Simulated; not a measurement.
GaHOF: geometry relaxation

- system: GaHOF, multiplicity 2
- method: wB97X-V/def2-SVP, UKS

Figures and captions count atoms from 1; the log counts them from 0 in places.

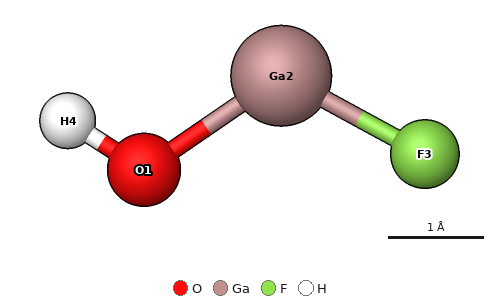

The input geometry (ball-and-stick view, seen on its broad side; atoms are numbered from 1 in the order of the input). Sticks mark near contacts.

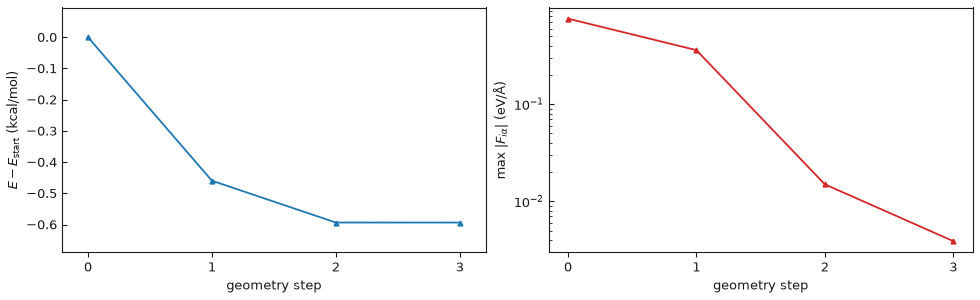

Progress of the relaxation, step by step (the first geometry is step 0 here and step 1 in the log).

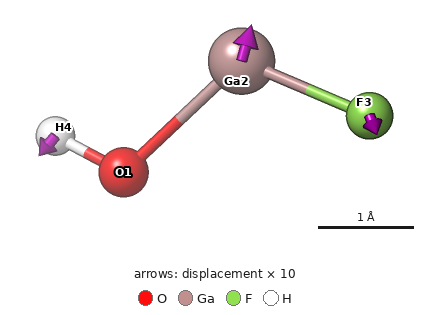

The starting structure with the displacements as pink arrows, magnified 10 times (ball-and-stick view, seen at a tilt). The two geometries are laid on each other by the best rigid fit. The largest move after the best rigid fit is that of Ga2, 0.041 Å. By element the largest moves are Ga 0.041 Å, H 0.028 Å, F 0.024 Å, O 0.004 Å. Among the contacts that change: O1–Ga2 1.761 → 1.792 Å, Ga2–F3 1.733 → 1.758 Å, O1–H4 0.961 → 0.966 Å. Among the angles that change: O1–Ga2–F3 117.4° → 114.9°. After 3 geometry steps the energy has fallen by 0.59 kcal/mol. The largest force component goes from 0.76 to 0.0039 eV/Å. (Atoms are counted from 1 in the order of the input.)

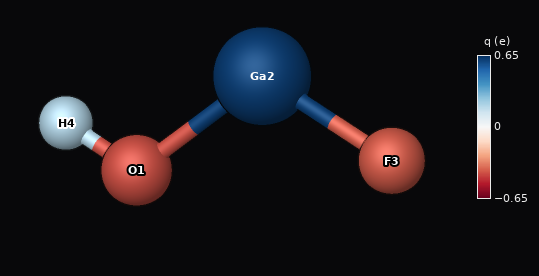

Mulliken charges, as the colour of each atom (ball-and-stick view, seen at a tilt; atoms are numbered from 1 in the order of the input). By element: O −0.41, Ga +0.61, F −0.39 and H +0.19 e.

These pictures come from the run below.

The input:
```yaml
crystal:
  periodic: [false, false, false]
  atoms:
    - {symbol: O, position_ang: [-0.411400, -1.212900, 0.567400]}
    - {symbol: Ga, position_ang: [0.024700, 0.194000, -0.397200]}
    - {symbol: F, position_ang: [-0.341800, 0.143700, -2.089800]}
    - {symbol: H, position_ang: [-0.182000, -1.121400, 1.495800]}
basis:
  gaussian: {orbitals: def2-SVP}
relax: {}
magnetization: {spin_polarized: true, initial_magnetization: 1}
hamiltonian: {xc: {name: wB97X-V}}
```

Launched with:
```bash
dft run molecule.yaml --threads 1 --pin off --max-ram 3480MiB --events-out events.jsonl --progress --plain --runs-dir runs
```

What the program printed:
```
The last accepted step is kept in runs//last_step.txt (removed where the run ends without a failure and the disk answers)
Functional definition: wB97X-V
  name "wB97X-V"
  parameter omega = 0.3/bohr
  parameter cx = 0.167
  parameter cx1 = 0.603
  parameter cx2 = 1.194
  parameter css0 = 0.556
  parameter css1 = -0.257
  parameter cos0 = 1.219
  parameter cos1 = -1.850
  parameter b = 6.0
  parameter c = 0.01
  exchange = spin_sum(e_x_unif_sr(omega)*poly(b97_u_x, 1 - cx, cx1, cx2)) + cx*exact_x_sr(omega) + exact_x_lr(omega)
  correlation = spin_sum(e_c_pw_same_spin*poly(b97_u_same, css0, css1))
      + integral(e_c_pw_opposite_spin*poly(b97_u_opposite, cos0, cos1)) + vv10(b, c)
668 factors; integrals over basis functions are off by at most 3.6e-4 eV
166 factors; integrals over basis functions are off by at most 2.2e-6 eV
mean field evaluation 1: about -57135.8248 eV, gradient 4.0e1 eV
mean field evaluation 2: about -57132.2360 eV, gradient 5.4e1 eV
mean field evaluation 4: about -57141.8634 eV, gradient 1.9e0 eV
mean field evaluation 8: about -57141.8878 eV, gradient 1.2e-1 eV
mean field evaluation 16: about -57141.8880 eV, gradient 1.4e-4 eV
mean field -57141.88802081 eV, -2099.9256526019 hartree, gradient 3.8e-5 eV, S^2 0.753478; 0 other end points of the search recorded, 0 dependent functions left out
the calculation of the forces begins
reference -57141.88802014 eV, -2099.9256525773 hartree; 25, 24 occupied and 40, 41 virtual orbitals, 668 factors
relax step   1: F+E_penalty+E_count = -57141.88802081 eV  Δ(F+E_penalty+E_count) = +0.000e0 eV  max|allowed force component| = 7.586e-1 eV/Å  Δτ_max = 0.0000 Å  (31 SCF iters, accepted)
these checks for a lower state are left out or cut short: starts, cluster_reference, orbital_swaps, neighbouring_geometries, increment
668 factors; integrals over basis functions are off by at most 3.6e-4 eV
166 factors; integrals over basis functions are off by at most 2.2e-6 eV
mean field -57141.90795402 eV, -2099.9263851339 hartree, gradient 6.0e-5 eV, S^2 0.753727; 0 other end points of the search recorded, 0 dependent functions left out
the calculation of the forces begins
reference -57141.90795330 eV, -2099.9263851076 hartree; 25, 24 occupied and 40, 41 virtual orbitals, 668 factors
relax step   2: F+E_penalty+E_count = -57141.90795402 eV  Δ(F+E_penalty+E_count) = -1.993e-2 eV  max|allowed force component| = 3.596e-1 eV/Å  Δτ_max = 0.0183 Å  (33 SCF iters, accepted)
these checks for a lower state are left out or cut short: starts, cluster_reference, orbital_swaps, neighbouring_geometries, increment
668 factors; integrals over basis functions are off by at most 3.7e-4 eV
166 factors; integrals over basis functions are off by at most 2.2e-6 eV
mean field -57141.91376254 eV, -2099.9265985931 hartree, gradient 6.1e-5 eV, S^2 0.753967; 0 other end points of the search recorded, 0 dependent functions left out
the calculation of the forces begins
reference -57141.91376178 eV, -2099.9265985651 hartree; 25, 24 occupied and 40, 41 virtual orbitals, 668 factors
relax step   3: F+E_penalty+E_count = -57141.91376254 eV  Δ(F+E_penalty+E_count) = -5.809e-3 eV  max|allowed force component| = 1.498e-2 eV/Å  Δτ_max = 0.0217 Å  (33 SCF iters, accepted)
these checks for a lower state are left out or cut short: starts, cluster_reference, orbital_swaps, neighbouring_geometries, increment
668 factors; integrals over basis functions are off by at most 3.7e-4 eV
166 factors; integrals over basis functions are off by at most 2.2e-6 eV
mean field evaluation 32: about -57141.9138 eV, gradient 8.2e-6 eV
mean field -57141.91376788 eV, -2099.9265987894 hartree, gradient 1.2e-5 eV, S^2 0.753968; 0 other end points of the search recorded, 0 dependent functions left out
the calculation of the forces begins
reference -57141.91376712 eV, -2099.9265987614 hartree; 25, 24 occupied and 40, 41 virtual orbitals, 668 factors
relax step   4: F+E_penalty+E_count = -57141.91376788 eV  Δ(F+E_penalty+E_count) = -5.343e-6 eV  max|allowed force component| = 3.902e-3 eV/Å  Δτ_max = 0.0006 Å  (26 SCF iters, accepted)
668 factors; integrals over basis functions are off by at most 3.7e-4 eV
166 factors; integrals over basis functions are off by at most 2.2e-6 eV
mean field -57141.91376788 eV, -2099.9265987894 hartree, gradient 1.2e-5 eV, S^2 0.753968; 1 other end points of the search recorded, 0 dependent functions left out
the calculation of the forces begins
reference -57141.91376712 eV, -2099.9265987614 hartree; 25, 24 occupied and 40, 41 virtual orbitals, 668 factors
Total energy: -57141.91376712 eV, -2099.9265987614 hartree
Atom 0 at    -0.409983    -1.210428     0.569517 Å, force     0.001896     0.003902     0.000717 eV/Å
Atom 1 at     0.041521     0.230805    -0.395419 Å, force    -0.000844    -0.001517    -0.000791 eV/Å
Atom 2 at    -0.351740     0.128638    -2.105779 Å, force     0.000105    -0.000359     0.001304 eV/Å
Atom 3 at    -0.190298    -1.145615     1.507881 Å, force    -0.001157    -0.002025    -0.001230 eV/Å
Dipole moment:     0.235434     0.252114     0.601565 e Å
```

Trajectory as extended XYZ (Å, eV, eV/Å), 4 frames, from step=1 to step=4:
```
4
Properties=species:S:1:pos:R:3:forces:R:3 step=1 energy=-57141.88802
O    -0.4114   -1.2129    0.5674   -0.2523  -0.6352   0.1631
Ga    0.0247    0.1940   -0.3972    0.3938   0.7586   0.2608
F    -0.3418    0.1437   -2.0898   -0.1787  -0.0777  -0.7082
H    -0.1820   -1.1214    1.4958    0.0372  -0.0458   0.2843
4
Properties=species:S:1:pos:R:3:forces:R:3 step=2 energy=-57141.90795
O    -0.4110   -1.2129    0.5698   -0.1008  -0.2836   0.1310
Ga    0.0321    0.2108   -0.3976    0.1879   0.3596   0.1296
F    -0.3461    0.1388   -2.1005   -0.0869  -0.0484  -0.3208
H    -0.1855   -1.1333    1.5045   -0.0001  -0.0276   0.0603
4
Properties=species:S:1:pos:R:3:forces:R:3 step=3 energy=-57141.91376
O    -0.4101   -1.2107    0.5696    0.0036   0.0012   0.0150
Ga    0.0413    0.2303   -0.3954    0.0000   0.0036  -0.0079
F    -0.3516    0.1291   -2.1061    0.0007  -0.0010   0.0059
H    -0.1901   -1.1453    1.5081   -0.0044  -0.0038  -0.0130
4
Properties=species:S:1:pos:R:3:forces:R:3 step=4 energy=-57141.91377
O    -0.4100   -1.2104    0.5695    0.0019   0.0039   0.0007
Ga    0.0415    0.2308   -0.3954   -0.0008  -0.0015  -0.0008
F    -0.3517    0.1286   -2.1058    0.0001  -0.0004   0.0013
H    -0.1903   -1.1456    1.5079   -0.0012  -0.0020  -0.0012
```

Results in brief:

```json
{"quantity": "outcome", "value": "converged"}
{"quantity": "total energy", "value": "−2099.926599 hartree"}
{"quantity": "basis functions", "value": "65"}
{"quantity": "largest force", "value": "0.004 eV/Å"}
{"quantity": "⟨S²⟩", "value": "0.754"}
{"quantity": "SCF solution under orbital rotations", "value": "stable"}
{"quantity": "dipole moment", "value": "3.33 D"}
{"quantity": "hardware", "value": "1 thread of Intel Xeon @ 2.90GHz (Ice Lake), 32 GiB of memory available, shared host"}
{"quantity": "wall time", "value": "31 s"}
{"quantity": "peak memory", "value": "0.26 GiB"}
```
